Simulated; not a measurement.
**Molecular dynamics, with input and output: C$_{2}$H$_{7}$Ga (part 1 of 5)**

- system: C$_{2}$H$_{7}$Ga
- method: RKS PBE0-D4/def2-SVP

It belongs to a series of runs on one base structure; here: dynamics from the last frame of an earlier run. Figures and captions count atoms from 1; the log counts them from 0 in places.

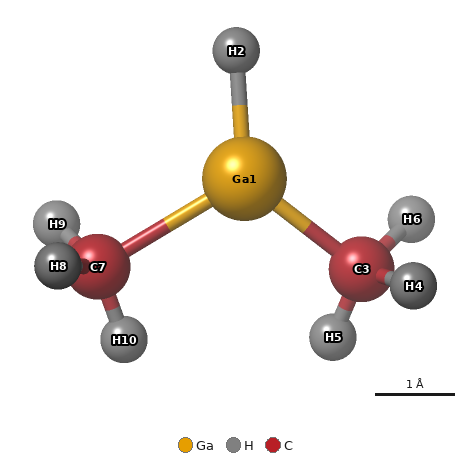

Figure 1. The input geometry (ball-and-stick view, seen at a tilt; atoms are numbered from 1 in the order of the input). Sticks mark near contacts. Bond lengths as drawn: C–Ga 1.90 to 2.17 Å, C–H 1.00 to 1.22 Å and Ga–H 1.63 Å.

## Input file
```yaml
crystal:
  periodic: [false, false, false]
  atoms:
    - { symbol: Ga, position_ang: [0.038318, -0.00356, 0.027618] }
    - { symbol: H, position_ang: [-0.129034, 0.295315, 1.61972] }
    - { symbol: C, position_ang: [1.591661, -0.008607, -1.064408] }
    - { symbol: H, position_ang: [2.185962, -0.854675, -1.139885] }
    - { symbol: H, position_ang: [1.296923, 0.252382, -1.982078] }
    - { symbol: H, position_ang: [2.265772, 0.835466, -0.506103] }
    - { symbol: C, position_ang: [-1.764203, 0.050959, -1.185702] }
    - { symbol: H, position_ang: [-2.359801, -0.947457, -1.070918] }
    - { symbol: H, position_ang: [-2.234378, 0.95892, -0.777832] }
    - { symbol: H, position_ang: [-1.365923, 0.178703, -2.118409] }
basis:
  gaussian: { orbitals: def2-SVP }
hamiltonian:
  xc: pbe0
  dispersion: d4
md:
  timestep: 0.25
  n_steps: 100
  ensemble: nve
  temperature: 3000.0
  initial_velocities: maxwell_boltzmann
  seed: 668228
```

Launched with:
```bash
dft run input.yaml --threads 1 --pin off --max-ram 2048MiB --backend cpu --events-out ev --progress --plain --runs-dir out
```

## What the program printed
```
Engine: dft, x86_64-unknown-linux-gnu
Functional definition: PBE0
  parameter a = 0.25
  parameter kappa = 0.804
  parameter beta = 0.06672455060314922
  exchange = (1 - a)*pbe_x(kappa = kappa, mu = beta*pi^2/3) + a*exact_x
  correlation = pbe_c(beta = beta)
1050 factors; integrals over basis functions are off by at most 3.1e-4 eV
mean field evaluation 1: about -54537.2503 eV, gradient 6.4e1 eV
mean field evaluation 2: about -54530.8547 eV, gradient 7.8e1 eV
mean field evaluation 4: about -54546.9372 eV, gradient 3.0e0 eV
mean field evaluation 8: about -54546.9579 eV, gradient 3.9e-2 eV
mean field -54546.95794785 eV, -2004.5637313276 hartree, gradient 1.4e-5 eV, S^2 0.000000; 0 other end points of the search recorded, 0 dependent functions left out
the calculation of the forces begins
reference -54546.95797645 eV, -2004.5637323783 hartree; 25, 25 occupied and 70, 70 virtual orbitals, 1050 factors
md step     0: t =     0.00 fs  T =  3000.0 K  F+E_penalty+E_count = -54547.08770488 eV  E_kin = 3.102240 eV  conserved = -54543.98546491 eV  (26 SCF iters)
these checks for a lower state are left out or cut short: starts, cluster_reference, orbital_swaps, neighbouring_geometries, increment
1050 factors; integrals over basis functions are off by at most 3.4e-4 eV
mean field evaluation 16: about -54546.9050 eV, gradient 1.6e0 eV
mean field -54546.91710418 eV, -2004.5622303501 hartree, gradient 6.4e-5 eV, S^2 0.000000; 0 other end points of the search recorded, 0 dependent functions left out
the calculation of the forces begins
reference -54546.91713278 eV, -2004.5622314014 hartree; 25, 25 occupied and 70, 70 virtual orbitals, 1050 factors
md step     1: t =     0.25 fs  T =  2960.7 K  F+E_penalty+E_count = -54547.04706188 eV  E_kin = 3.061558 eV  conserved = -54543.98550430 eV  (25 SCF iters, 3 dispersion substeps)
[... from here on the SCF iterations and repeated set-up lines of each step are left out, up to the last step ...]
md step     2: t =     0.50 fs  T =  2913.5 K  F+E_penalty+E_count = -54546.99836909 eV  E_kin = 3.012773 eV  conserved = -54543.98559577 eV  (25 SCF iters, 3 dispersion substeps)
md step     3: t =     0.75 fs  T =  2856.5 K  F+E_penalty+E_count = -54546.93948005 eV  E_kin = 2.953802 eV  conserved = -54543.98567839 eV  (25 SCF iters, 3 dispersion substeps)
md step     4: t =     1.00 fs  T =  2787.7 K  F+E_penalty+E_count = -54546.86835947 eV  E_kin = 2.882653 eV  conserved = -54543.98570617 eV  (25 SCF iters, 3 dispersion substeps)
md step     5: t =     1.25 fs  T =  2705.9 K  F+E_penalty+E_count = -54546.78376996 eV  E_kin = 2.798117 eV  conserved = -54543.98565327 eV  (25 SCF iters, 3 dispersion substeps)
md step     6: t =     1.50 fs  T =  2611.2 K  F+E_penalty+E_count = -54546.68566356 eV  E_kin = 2.700151 eV  conserved = -54543.98551210 eV  (26 SCF iters, 3 dispersion substeps)
md step     7: t =     1.75 fs  T =  2504.7 K  F+E_penalty+E_count = -54546.57535158 eV  E_kin = 2.590062 eV  conserved = -54543.98528936 eV  (25 SCF iters, 3 dispersion substeps)
md step     8: t =     2.00 fs  T =  2389.1 K  F+E_penalty+E_count = -54546.45548869 eV  E_kin = 2.470487 eV  conserved = -54543.98500184 eV  (26 SCF iters, 3 dispersion substeps)
md step     9: t =     2.25 fs  T =  2267.9 K  F+E_penalty+E_count = -54546.32985842 eV  E_kin = 2.345187 eV  conserved = -54543.98467137 eV  (26 SCF iters, 3 dispersion substeps)
md step    10: t =     2.50 fs  T =  2145.6 K  F+E_penalty+E_count = -54546.20303358 eV  E_kin = 2.218713 eV  conserved = -54543.98432036 eV  (26 SCF iters, 3 dispersion substeps)
md step    11: t =     2.75 fs  T =  2027.0 K  F+E_penalty+E_count = -54546.08002110 eV  E_kin = 2.096053 eV  conserved = -54543.98396851 eV  (25 SCF iters, 3 dispersion substeps)
md step    12: t =     3.00 fs  T =  1917.0 K  F+E_penalty+E_count = -54545.96593957 eV  E_kin = 1.982306 eV  conserved = -54543.98363396 eV  (26 SCF iters, 3 dispersion substeps)
md step    13: t =     3.25 fs  T =  1820.4 K  F+E_penalty+E_count = -54545.86573056 eV  E_kin = 1.882400 eV  conserved = -54543.98333028 eV  (26 SCF iters, 3 dispersion substeps)
md step    14: t =     3.50 fs  T =  1741.5 K  F+E_penalty+E_count = -54545.78392286 eV  E_kin = 1.800855 eV  conserved = -54543.98306802 eV  (25 SCF iters, 3 dispersion substeps)
md step    15: t =     3.75 fs  T =  1684.2 K  F+E_penalty+E_count = -54545.72445091 eV  E_kin = 1.741596 eV  conserved = -54543.98285513 eV  (26 SCF iters, 3 dispersion substeps)
md step    16: t =     4.00 fs  T =  1651.5 K  F+E_penalty+E_count = -54545.69052352 eV  E_kin = 1.707826 eV  conserved = -54543.98269723 eV  (26 SCF iters, 3 dispersion substeps)
md step    17: t =     4.25 fs  T =  1645.8 K  F+E_penalty+E_count = -54545.68453031 eV  E_kin = 1.701931 eV  conserved = -54543.98259936 eV  (26 SCF iters, 3 dispersion substeps)
md step    18: t =     4.50 fs  T =  1668.5 K  F+E_penalty+E_count = -54545.70795930 eV  E_kin = 1.725392 eV  conserved = -54543.98256720 eV  (25 SCF iters, 3 dispersion substeps)
md step    19: t =     4.75 fs  T =  1720.1 K  F+E_penalty+E_count = -54545.76129475 eV  E_kin = 1.778688 eV  conserved = -54543.98260715 eV  (26 SCF iters, 3 dispersion substeps)
md step    20: t =     5.00 fs  T =  1799.8 K  F+E_penalty+E_count = -54545.84388233 eV  E_kin = 1.861155 eV  conserved = -54543.98272764 eV  (26 SCF iters, 3 dispersion substeps)
md step    21: t =     5.25 fs  T =  1905.9 K  F+E_penalty+E_count = -54545.95378288 eV  E_kin = 1.970846 eV  conserved = -54543.98293664 eV  (26 SCF iters, 3 dispersion substeps)
md step    22: t =     5.50 fs  T =  2035.1 K  F+E_penalty+E_count = -54546.08768747 eV  E_kin = 2.104447 eV  conserved = -54543.98324029 eV  (25 SCF iters, 3 dispersion substeps)
md step    23: t =     5.75 fs  T =  2182.9 K  F+E_penalty+E_count = -54546.24094240 eV  E_kin = 2.257298 eV  conserved = -54543.98364421 eV  (25 SCF iters, 3 dispersion substeps)
md step    24: t =     6.00 fs  T =  2343.5 K  F+E_penalty+E_count = -54546.40755953 eV  E_kin = 2.423402 eV  conserved = -54543.98415742 eV  (26 SCF iters, 3 dispersion substeps)
md step    25: t =     6.25 fs  T =  2509.7 K  F+E_penalty+E_count = -54546.58000453 eV  E_kin = 2.595216 eV  conserved = -54543.98478826 eV  (26 SCF iters, 3 dispersion substeps)
md step    26: t =     6.50 fs  T =  2672.4 K  F+E_penalty+E_count = -54546.74898079 eV  E_kin = 2.763445 eV  conserved = -54543.98553554 eV  (26 SCF iters, 3 dispersion substeps)
md step    27: t =     6.75 fs  T =  2821.0 K  F+E_penalty+E_count = -54546.90353660 eV  E_kin = 2.917154 eV  conserved = -54543.98638254 eV  (25 SCF iters, 3 dispersion substeps)
md step    28: t =     7.00 fs  T =  2943.9 K  F+E_penalty+E_count = -54547.03147692 eV  E_kin = 3.044186 eV  conserved = -54543.98729043 eV  (26 SCF iters, 3 dispersion substeps)
md step    29: t =     7.25 fs  T =  3028.7 K  F+E_penalty+E_count = -54547.12007424 eV  E_kin = 3.131886 eV  conserved = -54543.98818857 eV  (25 SCF iters, 3 dispersion substeps)
md step    30: t =     7.50 fs  T =  3063.9 K  F+E_penalty+E_count = -54547.15723164 eV  E_kin = 3.168269 eV  conserved = -54543.98896250 eV  (25 SCF iters, 3 dispersion substeps)
md step    31: t =     7.75 fs  T =  3040.2 K  F+E_penalty+E_count = -54547.13326462 eV  E_kin = 3.143813 eV  conserved = -54543.98945199 eV  (25 SCF iters, 3 dispersion substeps)
md step    32: t =     8.00 fs  T =  2953.2 K  F+E_penalty+E_count = -54547.04331872 eV  E_kin = 3.053853 eV  conserved = -54543.98946561 eV  (25 SCF iters, 3 dispersion substeps)
md step    33: t =     8.25 fs  T =  2805.7 K  F+E_penalty+E_count = -54546.89015219 eV  E_kin = 2.901322 eV  conserved = -54543.98883002 eV  (25 SCF iters, 3 dispersion substeps)
md step    34: t =     8.50 fs  T =  2610.1 K  F+E_penalty+E_count = -54546.68652641 eV  E_kin = 2.699054 eV  conserved = -54543.98747277 eV  (25 SCF iters, 3 dispersion substeps)
md step    35: t =     8.75 fs  T =  2389.0 K  F+E_penalty+E_count = -54546.45594074 eV  E_kin = 2.470410 eV  conserved = -54543.98553030 eV  (25 SCF iters, 3 dispersion substeps)
md step    36: t =     9.00 fs  T =  2172.8 K  F+E_penalty+E_count = -54546.23026452 eV  E_kin = 2.246875 eV  conserved = -54543.98338940 eV  (25 SCF iters, 3 dispersion substeps)
md step    37: t =     9.25 fs  T =  1994.1 K  F+E_penalty+E_count = -54546.04370189 eV  E_kin = 2.062093 eV  conserved = -54543.98160881 eV  (25 SCF iters, 3 dispersion substeps)
md step    38: t =     9.50 fs  T =  1879.6 K  F+E_penalty+E_count = -54545.92438354 eV  E_kin = 1.943688 eV  conserved = -54543.98069539 eV  (25 SCF iters, 3 dispersion substeps)
md step    39: t =     9.75 fs  T =  1843.2 K  F+E_penalty+E_count = -54545.88685322 eV  E_kin = 1.905999 eV  conserved = -54543.98085429 eV  (25 SCF iters, 3 dispersion substeps)
md step    40: t =    10.00 fs  T =  1882.9 K  F+E_penalty+E_count = -54545.92897234 eV  E_kin = 1.947069 eV  conserved = -54543.98190368 eV  (26 SCF iters, 3 dispersion substeps)
md step    41: t =    10.25 fs  T =  1983.5 K  F+E_penalty+E_count = -54546.03449556 eV  E_kin = 2.051087 eV  conserved = -54543.98340811 eV  (26 SCF iters, 3 dispersion substeps)
md step    42: t =    10.50 fs  T =  2122.2 K  F+E_penalty+E_count = -54546.17944200 eV  E_kin = 2.194520 eV  conserved = -54543.98492190 eV  (26 SCF iters, 3 dispersion substeps)
md step    43: t =    10.75 fs  T =  2275.1 K  F+E_penalty+E_count = -54546.33883572 eV  E_kin = 2.352679 eV  conserved = -54543.98615704 eV  (25 SCF iters, 3 dispersion substeps)
md step    44: t =    11.00 fs  T =  2421.8 K  F+E_penalty+E_count = -54546.49130217 eV  E_kin = 2.504290 eV  conserved = -54543.98701238 eV  (25 SCF iters, 3 dispersion substeps)
md step    45: t =    11.25 fs  T =  2546.7 K  F+E_penalty+E_count = -54546.62095464 eV  E_kin = 2.633445 eV  conserved = -54543.98750965 eV  (25 SCF iters, 3 dispersion substeps)
md step    46: t =    11.50 fs  T =  2639.7 K  F+E_penalty+E_count = -54546.71738266 eV  E_kin = 2.729666 eV  conserved = -54543.98771637 eV  (25 SCF iters, 3 dispersion substeps)
md step    47: t =    11.75 fs  T =  2695.3 K  F+E_penalty+E_count = -54546.77483721 eV  E_kin = 2.787139 eV  conserved = -54543.98769870 eV  (25 SCF iters, 3 dispersion substeps)
md step    48: t =    12.00 fs  T =  2711.4 K  F+E_penalty+E_count = -54546.79131885 eV  E_kin = 2.803810 eV  conserved = -54543.98750913 eV  (25 SCF iters, 3 dispersion substeps)
md step    49: t =    12.25 fs  T =  2689.0 K  F+E_penalty+E_count = -54546.76780408 eV  E_kin = 2.780614 eV  conserved = -54543.98718989 eV  (25 SCF iters, 3 dispersion substeps)
md step    50: t =    12.50 fs  T =  2631.2 K  F+E_penalty+E_count = -54546.70759924 eV  E_kin = 2.720822 eV  conserved = -54543.98677754 eV  (25 SCF iters, 3 dispersion substeps)
md step    51: t =    12.75 fs  T =  2542.8 K  F+E_penalty+E_count = -54546.61575871 eV  E_kin = 2.629452 eV  conserved = -54543.98630696 eV  (25 SCF iters, 3 dispersion substeps)
md step    52: t =    13.00 fs  T =  2429.9 K  F+E_penalty+E_count = -54546.49852580 eV  E_kin = 2.512715 eV  conserved = -54543.98581061 eV  (25 SCF iters, 3 dispersion substeps)
md step    53: t =    13.25 fs  T =  2299.1 K  F+E_penalty+E_count = -54546.36279941 eV  E_kin = 2.377483 eV  conserved = -54543.98531660 eV  (25 SCF iters, 3 dispersion substeps)
md step    54: t =    13.50 fs  T =  2157.3 K  F+E_penalty+E_count = -54546.21564211 eV  E_kin = 2.230796 eV  conserved = -54543.98484653 eV  (25 SCF iters, 3 dispersion substeps)
md step    55: t =    13.75 fs  T =  2010.9 K  F+E_penalty+E_count = -54546.06386577 eV  E_kin = 2.079451 eV  conserved = -54543.98441449 eV  (26 SCF iters, 3 dispersion substeps)
md step    56: t =    14.00 fs  T =  1866.1 K  F+E_penalty+E_count = -54545.91376802 eV  E_kin = 1.929742 eV  conserved = -54543.98402611 eV  (24 SCF iters, 3 dispersion substeps)
md step    57: t =    14.25 fs  T =  1728.5 K  F+E_penalty+E_count = -54545.77106676 eV  E_kin = 1.787382 eV  conserved = -54543.98368438 eV  (25 SCF iters, 3 dispersion substeps)
md step    58: t =    14.50 fs  T =  1602.9 K  F+E_penalty+E_count = -54545.64090492 eV  E_kin = 1.657515 eV  conserved = -54543.98339014 eV  (25 SCF iters, 3 dispersion substeps)
md step    59: t =    14.75 fs  T =  1493.8 K  F+E_penalty+E_count = -54545.52780749 eV  E_kin = 1.544664 eV  conserved = -54543.98314342 eV  (25 SCF iters, 3 dispersion substeps)
md step    60: t =    15.00 fs  T =  1404.8 K  F+E_penalty+E_count = -54545.43561733 eV  E_kin = 1.452674 eV  conserved = -54543.98294331 eV  (26 SCF iters, 3 dispersion substeps)
md step    61: t =    15.25 fs  T =  1339.0 K  F+E_penalty+E_count = -54545.36746737 eV  E_kin = 1.384679 eV  conserved = -54543.98278840 eV  (25 SCF iters, 3 dispersion substeps)
md step    62: t =    15.50 fs  T =  1298.8 K  F+E_penalty+E_count = -54545.32578085 eV  E_kin = 1.343102 eV  conserved = -54543.98267882 eV  (27 SCF iters, 3 dispersion substeps)
md step    63: t =    15.75 fs  T =  1285.8 K  F+E_penalty+E_count = -54545.31226435 eV  E_kin = 1.329649 eV  conserved = -54543.98261573 eV  (25 SCF iters, 3 dispersion substeps)
md step    64: t =    16.00 fs  T =  1300.9 K  F+E_penalty+E_count = -54545.32788008 eV  E_kin = 1.345277 eV  conserved = -54543.98260273 eV  (25 SCF iters, 3 dispersion substeps)
md step    65: t =    16.25 fs  T =  1344.3 K  F+E_penalty+E_count = -54545.37278824 eV  E_kin = 1.390143 eV  conserved = -54543.98264482 eV  (26 SCF iters, 3 dispersion substeps)
md step    66: t =    16.50 fs  T =  1415.3 K  F+E_penalty+E_count = -54545.44626736 eV  E_kin = 1.463519 eV  conserved = -54543.98274827 eV  (25 SCF iters, 3 dispersion substeps)
md step    67: t =    16.75 fs  T =  1512.2 K  F+E_penalty+E_count = -54545.54662918 eV  E_kin = 1.563709 eV  conserved = -54543.98292031 eV  (25 SCF iters, 3 dispersion substeps)
md step    68: t =    17.00 fs  T =  1632.4 K  F+E_penalty+E_count = -54545.67115348 eV  E_kin = 1.687984 eV  conserved = -54543.98316954 eV  (25 SCF iters, 3 dispersion substeps)
md step    69: t =    17.25 fs  T =  1772.1 K  F+E_penalty+E_count = -54545.81603135 eV  E_kin = 1.832523 eV  conserved = -54543.98350877 eV  (25 SCF iters, 3 dispersion substeps)
md step    70: t =    17.50 fs  T =  1926.6 K  F+E_penalty+E_count = -54545.97621208 eV  E_kin = 1.992263 eV  conserved = -54543.98394952 eV  (25 SCF iters, 3 dispersion substeps)
md step    71: t =    17.75 fs  T =  2089.4 K  F+E_penalty+E_count = -54546.14514617 eV  E_kin = 2.160641 eV  conserved = -54543.98450470 eV  (25 SCF iters, 3 dispersion substeps)
md step    72: t =    18.00 fs  T =  2252.6 K  F+E_penalty+E_count = -54546.31458530 eV  E_kin = 2.329407 eV  conserved = -54543.98517853 eV  (26 SCF iters, 3 dispersion substeps)
md step    73: t =    18.25 fs  T =  2406.6 K  F+E_penalty+E_count = -54546.47461258 eV  E_kin = 2.488653 eV  conserved = -54543.98595973 eV  (25 SCF iters, 3 dispersion substeps)
md step    74: t =    18.50 fs  T =  2540.5 K  F+E_penalty+E_count = -54546.61393336 eV  E_kin = 2.627119 eV  conserved = -54543.98681412 eV  (25 SCF iters, 3 dispersion substeps)
md step    75: t =    18.75 fs  T =  2642.8 K  F+E_penalty+E_count = -54546.72050328 eV  E_kin = 2.732831 eV  conserved = -54543.98767225 eV  (26 SCF iters, 3 dispersion substeps)
md step    76: t =    19.00 fs  T =  2702.1 K  F+E_penalty+E_count = -54546.78265606 eV  E_kin = 2.794234 eV  conserved = -54543.98842218 eV  (25 SCF iters, 3 dispersion substeps)
md step    77: t =    19.25 fs  T =  2709.6 K  F+E_penalty+E_count = -54546.79083293 eV  E_kin = 2.801920 eV  conserved = -54543.98891248 eV  (25 SCF iters, 3 dispersion substeps)
md step    78: t =    19.50 fs  T =  2660.2 K  F+E_penalty+E_count = -54546.73984136 eV  E_kin = 2.750866 eV  conserved = -54543.98897566 eV  (25 SCF iters, 3 dispersion substeps)
md step    79: t =    19.75 fs  T =  2555.7 K  F+E_penalty+E_count = -54546.63126141 eV  E_kin = 2.642779 eV  conserved = -54543.98848197 eV  (25 SCF iters, 3 dispersion substeps)
md step    80: t =    20.00 fs  T =  2405.8 K  F+E_penalty+E_count = -54546.47518971 eV  E_kin = 2.487775 eV  conserved = -54543.98741476 eV  (25 SCF iters, 3 dispersion substeps)
md step    81: t =    20.25 fs  T =  2228.4 K  F+E_penalty+E_count = -54546.29024065 eV  E_kin = 2.304311 eV  conserved = -54543.98593002 eV  (25 SCF iters, 3 dispersion substeps)
md step    82: t =    20.50 fs  T =  2046.9 K  F+E_penalty+E_count = -54546.10101468 eV  E_kin = 2.116671 eV  conserved = -54543.98434336 eV  (25 SCF iters, 3 dispersion substeps)
md step    83: t =    20.75 fs  T =  1886.0 K  F+E_penalty+E_count = -54545.93329301 eV  E_kin = 1.950274 eV  conserved = -54543.98301859 eV  (25 SCF iters, 3 dispersion substeps)
md step    84: t =    21.00 fs  T =  1766.2 K  F+E_penalty+E_count = -54545.80859620 eV  E_kin = 1.826389 eV  conserved = -54543.98220712 eV  (25 SCF iters, 3 dispersion substeps)
md step    85: t =    21.25 fs  T =  1700.5 K  F+E_penalty+E_count = -54545.74039083 eV  E_kin = 1.758440 eV  conserved = -54543.98195050 eV  (26 SCF iters, 3 dispersion substeps)
md step    86: t =    21.50 fs  T =  1693.5 K  F+E_penalty+E_count = -54545.73331646 eV  E_kin = 1.751195 eV  conserved = -54543.98212143 eV  (26 SCF iters, 3 dispersion substeps)
md step    87: t =    21.75 fs  T =  1742.9 K  F+E_penalty+E_count = -54545.78488748 eV  E_kin = 1.802331 eV  conserved = -54543.98255693 eV  (26 SCF iters, 3 dispersion substeps)
md step    88: t =    22.00 fs  T =  1841.9 K  F+E_penalty+E_count = -54545.88784215 eV  E_kin = 1.904679 eV  conserved = -54543.98316276 eV  (26 SCF iters, 3 dispersion substeps)
md step    89: t =    22.25 fs  T =  1980.3 K  F+E_penalty+E_count = -54546.03165877 eV  E_kin = 2.047741 eV  conserved = -54543.98391818 eV  (26 SCF iters, 3 dispersion substeps)
md step    90: t =    22.50 fs  T =  2145.2 K  F+E_penalty+E_count = -54546.20309701 eV  E_kin = 2.218284 eV  conserved = -54543.98481252 eV  (25 SCF iters, 3 dispersion substeps)
md step    91: t =    22.75 fs  T =  2321.7 K  F+E_penalty+E_count = -54546.38659327 eV  E_kin = 2.400805 eV  conserved = -54543.98578814 eV  (26 SCF iters, 3 dispersion substeps)
md step    92: t =    23.00 fs  T =  2493.6 K  F+E_penalty+E_count = -54546.56529622 eV  E_kin = 2.578564 eV  conserved = -54543.98673211 eV  (26 SCF iters, 3 dispersion substeps)
md step    93: t =    23.25 fs  T =  2645.2 K  F+E_penalty+E_count = -54546.72285030 eV  E_kin = 2.735336 eV  conserved = -54543.98751419 eV  (25 SCF iters, 3 dispersion substeps)
md step    94: t =    23.50 fs  T =  2763.2 K  F+E_penalty+E_count = -54546.84541041 eV  E_kin = 2.857378 eV  conserved = -54543.98803250 eV  (26 SCF iters, 3 dispersion substeps)
md step    95: t =    23.75 fs  T =  2838.3 K  F+E_penalty+E_count = -54546.92323536 eV  E_kin = 2.934995 eV  conserved = -54543.98824015 eV  (25 SCF iters, 3 dispersion substeps)
md step    96: t =    24.00 fs  T =  2865.7 K  F+E_penalty+E_count = -54546.95146557 eV  E_kin = 2.963320 eV  conserved = -54543.98814601 eV  (25 SCF iters, 3 dispersion substeps)
md step    97: t =    24.25 fs  T =  2845.3 K  F+E_penalty+E_count = -54546.93005179 eV  E_kin = 2.942252 eV  conserved = -54543.98780016 eV  (25 SCF iters, 3 dispersion substeps)
md step    98: t =    24.50 fs  T =  2781.0 K  F+E_penalty+E_count = -54546.86304384 eV  E_kin = 2.875770 eV  conserved = -54543.98727340 eV  (26 SCF iters, 3 dispersion substeps)
md step    99: t =    24.75 fs  T =  2679.6 K  F+E_penalty+E_count = -54546.75753529 eV  E_kin = 2.770896 eV  conserved = -54543.98663953 eV  (26 SCF iters, 3 dispersion substeps)
these checks for a lower state are left out or cut short: starts, cluster_reference, orbital_swaps, neighbouring_geometries, increment
1050 factors; integrals over basis functions are off by at most 6.9e-4 eV
mean field evaluation 576: about -54546.4856 eV, gradient 1.5e-5 eV
mean field -54546.48555479 eV, -2004.5463712027 hartree, gradient 5.8e-5 eV, S^2 0.000000; 0 other end points of the search recorded, 0 dependent functions left out
the calculation of the forces begins
reference -54546.48558252 eV, -2004.5463722217 hartree; 25, 25 occupied and 70, 70 virtual orbitals, 1050 factors
1050 factors; integrals over basis functions are off by at most 6.9e-4 eV
mean field -54546.48555479 eV, -2004.5463712027 hartree, gradient 5.8e-5 eV, S^2 0.000000; 1 other end points of the search recorded, 0 dependent functions left out
the calculation of the forces begins
reference -54546.48558252 eV, -2004.5463722217 hartree; 25, 25 occupied and 70, 70 virtual orbitals, 1050 factors
md step   100: t =    25.00 fs  T =  2549.7 K  F+E_penalty+E_count = -54546.62252191 eV  E_kin = 2.636558 eV  conserved = -54543.98596431 eV  (26 SCF iters, 3 dispersion substeps)
```

Cost: the PBE0-D4/def2-SVP dynamics run behind this (10 atoms in its input) needed 5 min (wall time) on one thread of Intel Xeon Platinum 8488C (Sapphire Rapids), with a peak memory of 0.21 GiB. The host was shared, so the time is rough. The program was a development build.
